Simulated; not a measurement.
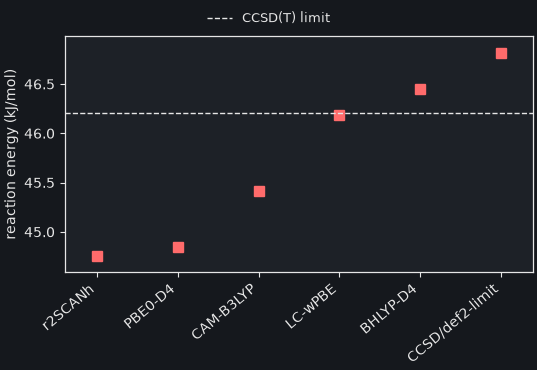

Electronic reaction energy of CH₄Cl₂GeS ([CH3][Ge]([SH])([Cl])[Cl]) + ZrClF₃ ([F][Zr]([F])([F])[Cl]) → CH₃Cl₃Ge ([CH3][Ge]([Cl])([Cl])[Cl]) + ZrHSF₃ ([F][Zr]([F])([F])[SH]) (SMILES in brackets) at several levels (functionals in def2-TZVPP unless a basis is named), isolated molecules at PBE0-D4 triple-zeta geometries, minima by their frequencies, no zero-point or thermal terms. The line is frozen-core CCSD(T) at the basis limit (MP2 extrapolated from triple and quadruple zeta, plus CCSD(T) less MP2 in a smaller set). No dispersion term is added to r2SCANh, CAM-B3LYP and LC-wPBE. Core potentials past Kr.

### What range do the values span, the line included?

From 44.8 kJ/mol (r2SCANh) to 46.8 kJ/mol (CCSD/def2-limit).

### What do zero-point energy and temperature add?

Zero-point change −2.0 kJ/mol; at 298.15 K and 1 bar the CCSD(T) limit plus thermal terms gives an enthalpy of reaction of 45.0 and a free energy of 42.0 kJ/mol (harmonic PBE0-D4 modes, ideal gas).

Caveats: no scalar relativity up to krypton; outer-core shells are correlated without core-valence functions, which makes the correlated values less sure.
